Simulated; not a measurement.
## BH3O2F: nudged elastic band

- system: BH3O2F, multiplicity 2
- method: UHF/def2-SVP

It belongs to a series of runs on one base structure; here: band between the two ends. Figures and captions count atoms from 1; the log counts them from 0 in places.

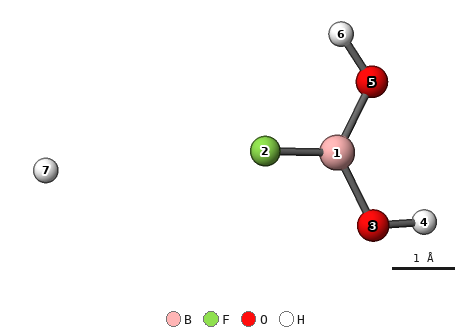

**Figure 1.** The starting structure (ball-and-stick view, seen on its broad side; atoms are numbered from 1 in the order of the input). Bond lengths as drawn: B–F 1.32 Å, B–O 1.34 to 1.35 Å and H–O 0.94 Å.

## Input
```yaml
crystal:
  periodic: [false, false, false]
  atoms:
    - { symbol: B, position_ang: [0.085728, -0.131544, -0.230293] }
    - { symbol: F, position_ang: [-0.118482, 0.49369, 0.917329] }
    - { symbol: O, position_ang: [1.342886, -0.251685, -0.675437] }
    - { symbol: H, position_ang: [1.414146, -0.70842, -1.498988] }
    - { symbol: O, position_ang: [-0.961306, -0.6288, -0.91817] }
    - { symbol: H, position_ang: [-1.802012, -0.487047, -0.511427] }
    - { symbol: H, position_ang: [-0.17086, -0.084793, 4.510587] }
magnetization:
  spin_polarized: true
  initial_magnetization: 1
basis:
  gaussian: { orbitals: def2-SVP }
hamiltonian:
  xc: hf
neb:
  order_check: false
  images: 4
  f_tol: 0.03
  max_iterations: 60
  climbing: false
  final_atoms:
    - { symbol: B, position_ang: [-0.01814519, -0.52046394, -0.90680037] }
    - { symbol: F, position_ang: [-0.30755377, 0.32162942, 2.77558969] }
    - { symbol: O, position_ang: [1.29949883, -0.40356302, -0.75000921] }
    - { symbol: H, position_ang: [1.81673991, -0.55145703, -1.52525576] }
    - { symbol: O, position_ang: [-0.84453991, -0.32751163, 0.14463488] }
    - { symbol: H, position_ang: [-1.76565193, -0.42670952, -0.04046326] }
    - { symbol: H, position_ang: [-0.39024794, 0.10947671, 1.89590502] }
  initial_path:
    images:
      - { positions_ang: [[0.085728, -0.131544, -0.230293], [-0.118482, 0.49369, 0.917329], [1.342886, -0.251685, -0.675437], [1.414146, -0.70842, -1.498988], [-0.961306, -0.6288, -0.91817], [-1.802012, -0.487047, -0.511427], [-0.17086, -0.084793, 4.510587]] }
      - { positions_ang: [[0.05147386, -0.07971327, -0.1390514], [-0.07478791, 0.3012255, 1.17748392], [1.29587167, -0.15197825, -0.6852375], [1.46078092, -0.80673544, -1.23708975], [-1.06349449, -0.38309394, -0.83664388], [-1.77062638, -0.63694503, -0.50726966], [-0.10911767, -0.04135856, 3.82140928]] }
      - { positions_ang: [[0.01721972, -0.02788254, -0.0478098], [-0.03109383, 0.108761, 1.43763884], [1.24885734, -0.05227149, -0.69503801], [1.50741584, -0.90505088, -0.97519151], [-1.16568298, -0.13738789, -0.75511776], [-1.73924076, -0.78684307, -0.50311233], [-0.04737534, 0.00207587, 3.13223156]] }
      - { positions_ang: [[-0.00355492, -0.10566653, -0.18311128], [-0.06890818, 0.07434888, 1.80929098], [1.2401799, -0.0826471, -0.70995245], [1.58793462, -0.87365828, -0.98044506], [-1.14232976, -0.07713022, -0.54255678], [-1.73196874, -0.77477557, -0.40891958], [-0.09125293, 0.04092981, 2.60929517]] }
      - { positions_ang: [[-0.01085005, -0.31306523, -0.54495582], [-0.18823098, 0.19798915, 2.29244034], [1.26983937, -0.24310506, -0.72998083], [1.70233727, -0.71255766, -1.25285041], [-0.99343483, -0.20232092, -0.19896095], [-1.74881034, -0.60074255, -0.22469142], [-0.24075044, 0.07520326, 2.25260009]] }
      - { positions_ang: [[-0.01814519, -0.52046394, -0.90680037], [-0.30755377, 0.32162942, 2.77558969], [1.29949883, -0.40356302, -0.75000921], [1.81673991, -0.55145703, -1.52525576], [-0.84453991, -0.32751163, 0.14463488], [-1.76565193, -0.42670952, -0.04046326], [-0.39024794, 0.10947671, 1.89590502]] }
```

Hardware: 1 thread of Arm Neoverse V2, 24 GiB of memory available, shared host.

Launched with:
```bash
dft run input.yaml --threads 1 --pin off --max-ram 2048MiB --backend cpu --events-out ev --progress --plain --runs-dir out
```

## The program's output
```
Engine: dft, aarch64-unknown-linux-gnu
Functional definition: HF
  exchange = exact_x
  correlation = 0
745 factors; integrals over basis functions are off by at most 3.3e-4 eV
mean field evaluation 1: about -7492.6462 eV, gradient 3.0e1 eV
mean field evaluation 2: about -7492.7757 eV, gradient 3.1e1 eV
mean field evaluation 4: about -7496.2313 eV, gradient 1.9e0 eV
mean field evaluation 8: about -7496.2744 eV, gradient 1.8e-1 eV
mean field -7496.27475660 eV, -275.4830161475 hartree, gradient 1.4e-5 eV, S^2 0.750000; 0 other end points of the search recorded, 0 dependent functions left out
the calculation of the forces begins
reference -7496.27475660 eV, -275.4830161475 hartree; 17, 16 occupied and 54, 55 virtual orbitals, 745 factors
742 factors; integrals over basis functions are off by at most 1.3e-3 eV
mean field evaluation 16: about -7490.8165 eV, gradient 3.1e1 eV
mean field -7494.82045762 eV, -275.4295716456 hartree, gradient 2.4e-5 eV, S^2 0.752871; 0 other end points of the search recorded, 0 dependent functions left out
[... from here on the field's lines of each further geometry are left out, up to the last ...]
NEB iter   1: max|band force component| = 4.714e3 eV/Å  barrier→ = 477.1901 eV  barrier← = 475.7358 eV  Δτ_max = 0.1985 Å  (361 SCF iters)
NEB iter   2: max|band force component| = 3.561e2 eV/Å  barrier→ = 54.1253 eV  barrier← = 52.6710 eV  Δτ_max = 0.1958 Å  (179 SCF iters)
NEB iter   3: max|band force component| = 2.713e2 eV/Å  barrier→ = 42.9119 eV  barrier← = 41.4576 eV  Δτ_max = 0.1721 Å  (163 SCF iters)
NEB iter   4: max|band force component| = 1.529e2 eV/Å  barrier→ = 31.4977 eV  barrier← = 30.0434 eV  Δτ_max = 0.1166 Å  (164 SCF iters)
NEB iter   5: max|band force component| = 1.634e2 eV/Å  barrier→ = 32.1974 eV  barrier← = 30.7431 eV  Δτ_max = 0.0584 Å  (166 SCF iters)
NEB iter   6: max|band force component| = 1.031e2 eV/Å  barrier→ = 27.0894 eV  barrier← = 25.6351 eV  Δτ_max = 0.0587 Å  (164 SCF iters)
NEB iter   7: max|band force component| = 8.716e1 eV/Å  barrier→ = 21.5527 eV  barrier← = 20.0984 eV  Δτ_max = 0.0594 Å  (165 SCF iters)
NEB iter   8: max|band force component| = 6.617e1 eV/Å  barrier→ = 17.4008 eV  barrier← = 15.9465 eV  Δτ_max = 0.1183 Å  (165 SCF iters)
NEB iter   9: max|band force component| = 4.113e1 eV/Å  barrier→ = 11.7058 eV  barrier← = 10.2515 eV  Δτ_max = 0.2000 Å  (163 SCF iters)
NEB iter  10: max|band force component| = 2.787e1 eV/Å  barrier→ = 7.8009 eV  barrier← = 6.3466 eV  Δτ_max = 0.1916 Å  (163 SCF iters)
NEB iter  11: max|band force component| = 1.676e1 eV/Å  barrier→ = 4.1117 eV  barrier← = 2.6574 eV  Δτ_max = 0.1691 Å  (173 SCF iters)
NEB iter  12: max|band force component| = 1.010e1 eV/Å  barrier→ = 2.7566 eV  barrier← = 1.3023 eV  Δτ_max = 0.2000 Å  (174 SCF iters)
NEB iter  13: max|band force component| = 3.920e0 eV/Å  barrier→ = 2.2315 eV  barrier← = 0.7772 eV  Δτ_max = 0.1850 Å  (173 SCF iters)
NEB iter  14: max|band force component| = 1.119e0 eV/Å  barrier→ = 2.2585 eV  barrier← = 0.8042 eV  Δτ_max = 0.1907 Å  (163 SCF iters)
NEB iter  15: max|band force component| = 9.349e1 eV/Å  barrier→ = 13.8159 eV  barrier← = 12.3616 eV  Δτ_max = 0.0703 Å  (180 SCF iters)
NEB iter  16: max|band force component| = 3.618e1 eV/Å  barrier→ = 5.7750 eV  barrier← = 4.3207 eV  Δτ_max = 0.1716 Å  (161 SCF iters)
NEB iter  17: max|band force component| = 1.416e1 eV/Å  barrier→ = 3.2085 eV  barrier← = 1.7542 eV  Δτ_max = 0.1717 Å  (170 SCF iters)
NEB iter  18: max|band force component| = 8.021e0 eV/Å  barrier→ = 3.1339 eV  barrier← = 1.6796 eV  Δτ_max = 0.1927 Å  (162 SCF iters)
NEB iter  19: max|band force component| = 4.694e0 eV/Å  barrier→ = 4.0203 eV  barrier← = 2.5660 eV  Δτ_max = 0.2000 Å  (190 SCF iters)
NEB iter  20: max|band force component| = 3.763e0 eV/Å  barrier→ = 3.9437 eV  barrier← = 2.4894 eV  Δτ_max = 0.1976 Å  (165 SCF iters)
NEB iter  21: max|band force component| = 4.481e0 eV/Å  barrier→ = 4.3892 eV  barrier← = 2.9349 eV  Δτ_max = 0.1006 Å  (188 SCF iters)
NEB iter  22: max|band force component| = 3.478e0 eV/Å  barrier→ = 3.7733 eV  barrier← = 2.3190 eV  Δτ_max = 0.2000 Å  (181 SCF iters)
NEB iter  23: max|band force component| = 4.466e0 eV/Å  barrier→ = 2.7336 eV  barrier← = 1.2793 eV  Δτ_max = 0.0995 Å  (160 SCF iters)
NEB iter  24: max|band force component| = 1.097e0 eV/Å  barrier→ = 2.0187 eV  barrier← = 0.5644 eV  Δτ_max = 0.1988 Å  (161 SCF iters)
NEB iter  25: max|band force component| = 1.578e0 eV/Å  barrier→ = 1.9060 eV  barrier← = 0.4517 eV  Δτ_max = 0.1008 Å  (169 SCF iters)
NEB iter  26: max|band force component| = 2.575e-1 eV/Å  barrier→ = 1.7797 eV  barrier← = 0.3254 eV  Δτ_max = 0.1937 Å  (163 SCF iters)
NEB iter  27: max|band force component| = 2.728e-1 eV/Å  barrier→ = 1.7599 eV  barrier← = 0.3056 eV  Δτ_max = 0.0984 Å  (170 SCF iters)
NEB iter  28: max|band force component| = 2.616e-1 eV/Å  barrier→ = 1.8204 eV  barrier← = 0.3661 eV  Δτ_max = 0.0979 Å  (162 SCF iters)
NEB iter  29: max|band force component| = 2.565e-1 eV/Å  barrier→ = 1.7582 eV  barrier← = 0.3039 eV  Δτ_max = 0.0979 Å  (161 SCF iters)
NEB iter  30: max|band force component| = 2.057e-1 eV/Å  barrier→ = 1.7566 eV  barrier← = 0.3023 eV  Δτ_max = 0.0987 Å  (158 SCF iters)
NEB iter  31: max|band force component| = 1.349e-1 eV/Å  barrier→ = 1.7545 eV  barrier← = 0.3002 eV  Δτ_max = 0.0990 Å  (165 SCF iters)
NEB iter  32: max|band force component| = 1.343e-1 eV/Å  barrier→ = 1.7521 eV  barrier← = 0.2978 eV  Δτ_max = 0.0687 Å  (167 SCF iters)
NEB iter  33: max|band force component| = 9.534e-2 eV/Å  barrier→ = 1.7513 eV  barrier← = 0.2970 eV  Δτ_max = 0.0543 Å  (164 SCF iters)
NEB iter  34: max|band force component| = 1.765e-1 eV/Å  barrier→ = 1.7498 eV  barrier← = 0.2955 eV  Δτ_max = 0.0270 Å  (167 SCF iters)
NEB iter  35: max|band force component| = 1.121e-1 eV/Å  barrier→ = 1.7499 eV  barrier← = 0.2956 eV  Δτ_max = 0.0272 Å  (168 SCF iters)
NEB iter  36: max|band force component| = 4.262e-2 eV/Å  barrier→ = 1.7500 eV  barrier← = 0.2957 eV  Δτ_max = 0.0157 Å  (170 SCF iters)
NEB iter  37: max|band force component| = 5.420e-2 eV/Å  barrier→ = 1.7497 eV  barrier← = 0.2954 eV  Δτ_max = 0.0079 Å  (172 SCF iters)
NEB iter  38: max|band force component| = 3.552e-2 eV/Å  barrier→ = 1.7496 eV  barrier← = 0.2953 eV  Δτ_max = 0.0079 Å  (144 SCF iters)
the calculation of the forces begins
reference -7494.64707491 eV, -275.4231999487 hartree; 17, 16 occupied and 54, 55 virtual orbitals, 747 factors
747 factors; integrals over basis functions are off by at most 1.1e-3 eV
mean field evaluation 1504: about -7494.3453 eV, gradient 7.1e-1 eV
mean field -7494.52508841 eV, -275.4187170277 hartree, gradient 1.5e-5 eV, S^2 0.752927; 1 other end points of the search recorded, 0 dependent functions left out
the calculation of the forces begins
reference -7494.52508841 eV, -275.4187170277 hartree; 17, 16 occupied and 54, 55 virtual orbitals, 747 factors
NEB iter  39: max|band force component| = 2.610e-2 eV/Å  barrier→ = 1.7497 eV  barrier← = 0.2954 eV  Δτ_max = 0.0000 Å  (401 SCF iters)
```

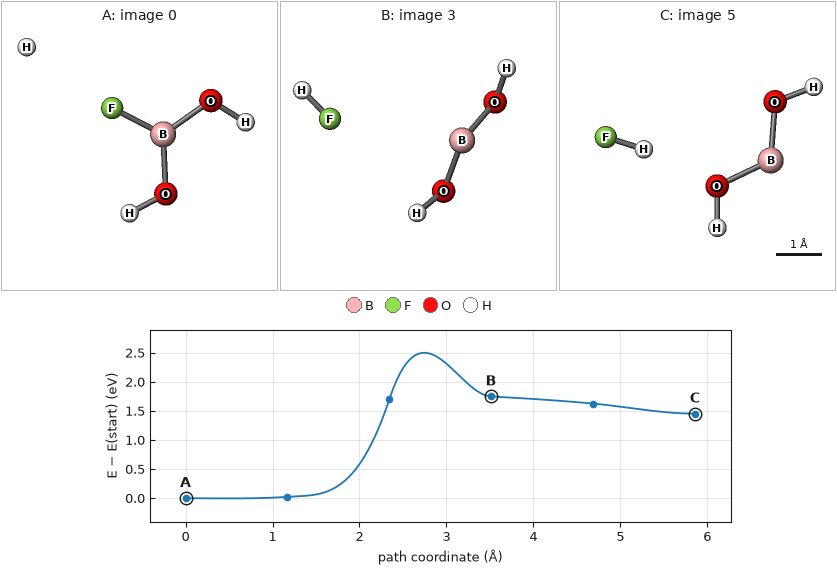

**Figure 2.** Images of the last band (counted from 0; ball-and-stick, seen at a tilt) above the energy along the path; the line is a cubic interpolation that uses the forces. The highest image is number 3, 1.750 eV above the start and 0.295 eV above the end; the end lies 1.454 eV above the start. The path is 5.86 Å long. The band converged in 39 iterations.

```
Total energy: -7494.52508841 eV, -275.4187170277 hartree
Atom 0 at     0.055917    -0.687752    -0.601957 Å, force     0.000272    -0.033460    -0.038891 eV/Å
Atom 1 at    -0.424304     0.088724     2.285308 Å, force    -0.019525     0.005391     0.080378 eV/Å
Atom 2 at     1.168777    -0.206463    -1.179004 Å, force     0.009423     0.005288    -0.007545 eV/Å
Atom 3 at     1.933202    -0.741245    -1.043684 Å, force     0.000380     0.001422    -0.012380 eV/Å
Atom 4 at    -1.116435    -0.054735    -0.733603 Å, force     0.010442     0.017664     0.009904 eV/Å
Atom 5 at    -1.812170    -0.418988    -0.211297 Å, force     0.007609    -0.002889     0.006902 eV/Å
Atom 6 at    -0.014887     0.221860     3.077837 Å, force    -0.008601     0.006584    -0.038368 eV/Å
Dipole moment:     0.195799    -0.285244     0.686832 e Å
this run last wrote the band of iteration 39 to [file]
```

## The last band as extended XYZ (Å, eV, eV/Å)
```
7
Properties=species:S:1:pos:R:3:forces:R:3 image=0 energy=-7496.27476
B     0.0857   -0.1315   -0.2303   -0.0030  -0.0065  -0.0003
F    -0.1185    0.4937    0.9173    0.0007  -0.0020  -0.0077
O     1.3429   -0.2517   -0.6754    0.0008   0.0000  -0.0036
H     1.4141   -0.7084   -1.4990   -0.0007   0.0031   0.0059
O    -0.9613   -0.6288   -0.9182    0.0016   0.0062   0.0068
H    -1.8020   -0.4870   -0.5114    0.0005  -0.0009  -0.0012
H    -0.1709   -0.0848    4.5106    0.0000  -0.0001   0.0002
7
Properties=species:S:1:pos:R:3:forces:R:3 image=1 energy=-7496.25097
B     0.0474   -0.3040   -0.0839    0.0058   0.0055   0.0309
F    -0.1858   -0.1653    1.2111    0.0032   0.0049  -0.0109
O     1.3219   -0.3370   -0.4916    0.0248  -0.0235   0.0552
H     1.4470   -0.4694   -1.4167   -0.0701   0.0211  -0.0720
O    -0.9936   -0.4061   -0.9321    0.0245  -0.0319  -0.0487
H    -1.8380   -0.3845   -0.5081    0.0066   0.0105  -0.0349
H    -0.0087    0.2677    3.8148    0.0052   0.0133   0.0805
7
Properties=species:S:1:pos:R:3:forces:R:3 image=2 energy=-7494.57658
B     0.0180   -0.3189   -0.1584   -0.3966   2.0454   2.8152
F    -0.2020   -0.1961    1.3836    1.7097  -1.1685  -5.5813
O     1.1180   -0.2096   -0.9432   -0.5223  -0.5362   1.2583
H     1.9537   -0.6434   -0.9150   -0.1045   0.0654   0.6175
O    -1.1428   -0.1745   -0.7801   -0.2844  -0.8633  -0.1849
H    -1.8725   -0.3804   -0.2258   -0.4526   0.3096   0.2288
H    -0.0824    0.1243    3.2324    0.0508   0.1477   0.8464
7
Properties=species:S:1:pos:R:3:forces:R:3 image=3 energy=-7494.52509
B     0.0559   -0.6878   -0.6020    0.0003  -0.0335  -0.0389
F    -0.4243    0.0887    2.2853   -0.0195   0.0054   0.0804
O     1.1688   -0.2065   -1.1790    0.0094   0.0053  -0.0075
H     1.9332   -0.7412   -1.0437    0.0004   0.0014  -0.0124
O    -1.1164   -0.0547   -0.7336    0.0104   0.0177   0.0099
H    -1.8122   -0.4190   -0.2113    0.0076  -0.0029   0.0069
H    -0.0149    0.2219    3.0778   -0.0086   0.0066  -0.0384
7
Properties=species:S:1:pos:R:3:forces:R:3 image=4 energy=-7494.64707
B     0.0044   -0.7440   -0.6810   -0.0093   0.0094  -0.0153
F    -0.3054   -0.1925    2.6496    0.0093  -0.0667   0.0673
O     1.1988   -0.2039   -0.9575    0.0136   0.0016   0.0460
H     1.8720   -0.8267   -1.1782   -0.0081  -0.0028  -0.0185
O    -1.0286    0.0366   -0.3280    0.0351   0.0067   0.0652
H    -1.8153   -0.4377   -0.1110   -0.0026   0.0079   0.0118
H    -0.1358    0.5697    2.1997   -0.0380   0.0440  -0.1566
7
Properties=species:S:1:pos:R:3:forces:R:3 image=5 energy=-7494.82046
B    -0.0181   -0.5205   -0.9068   -0.0015   0.0002   0.0020
F    -0.3076    0.3216    2.7756   -0.0001  -0.0003   0.0010
O     1.2995   -0.4036   -0.7500   -0.0003   0.0004   0.0015
H     1.8167   -0.5515   -1.5253    0.0008  -0.0003  -0.0018
O    -0.8445   -0.3275    0.1446   -0.0014  -0.0013  -0.0044
H    -1.7657   -0.4267   -0.0405    0.0029   0.0006   0.0016
H    -0.3902    0.1095    1.8959   -0.0003   0.0007   0.0001
```

## Key numbers

```json
{"quantity": "outcome", "value": "converged"}
{"quantity": "highest image above the start", "value": "1.750 eV"}
{"quantity": "highest image above the end", "value": "0.295 eV"}
{"quantity": "wall time", "value": "2 min"}
{"quantity": "peak memory", "value": "0.15 GiB"}
```

## Notes

Whether the highest image is a saddle point, and of what order, was not checked.
